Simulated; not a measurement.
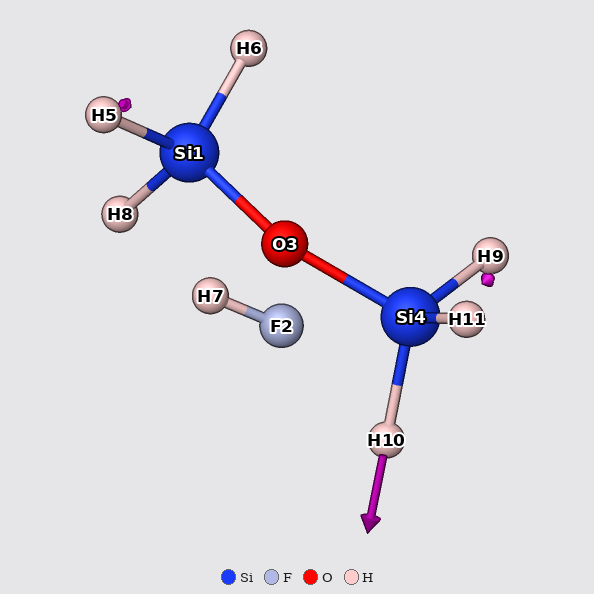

The arrows show one normal mode. Harmonic vibrations computed with RKS PBE0-D4/def2-TZVP at a stationary point of the same level.

Question: Describe the motion.

Answer: Mostly Si–H stretching.

Question: At what wavenumber does it lie?

Answer: 2250 cm⁻¹; it is mode 25 of 27 counted from the lowest.

Run time: the PBE0-D4/def2-TZVP vibrational analysis behind this (11 atoms in its input) took 1.7 min on 4 threads of Arm Neoverse V1. The host was shared, so the time is rough. The program was a development build.
